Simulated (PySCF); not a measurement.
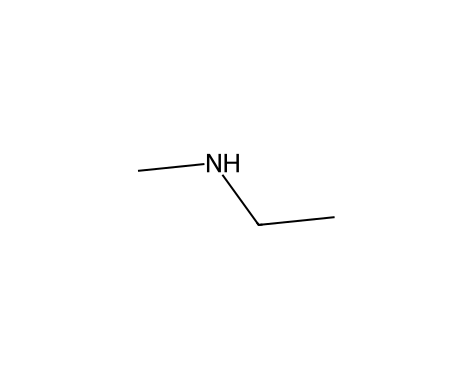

The drawing above gives the connectivity. The geometry was computed by an optimisation with PBE0-D3(BJ)/def2-SVP. No frequency run is at hand to confirm it as a minimum.

What does the molecule look like in three dimensions?

The molecule is C3H9N. Its SMILES string is `CCNC`. It has no ring. Among its groups: secondary amine. This geometry has C1 symmetry. Coordination: 3 C tetrahedral; 1 N trigonal pyramidal.

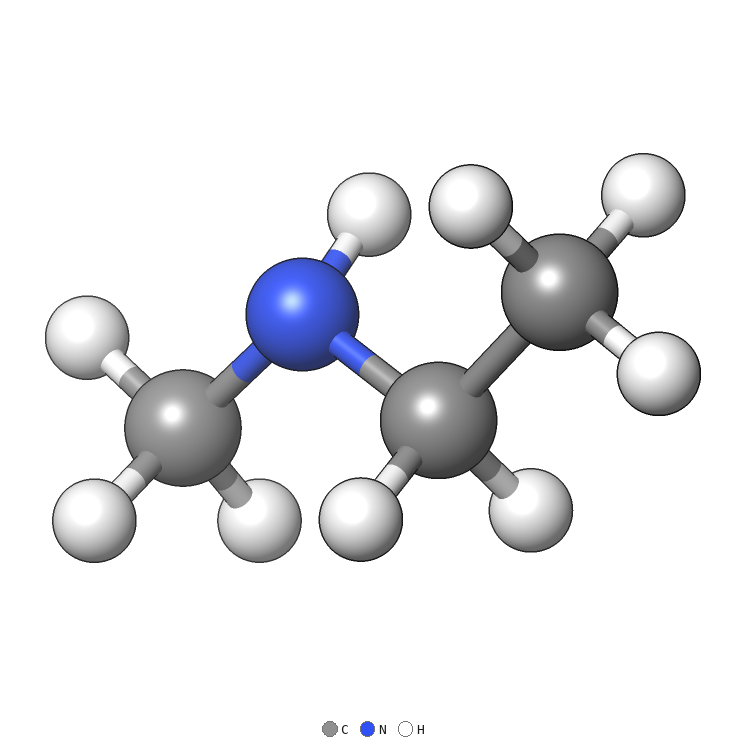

The PBE0-D3(BJ)/def2-SVP geometry optimisation behind this (13 atoms in its input) took 23 s of wall time on one thread (processor not recorded).
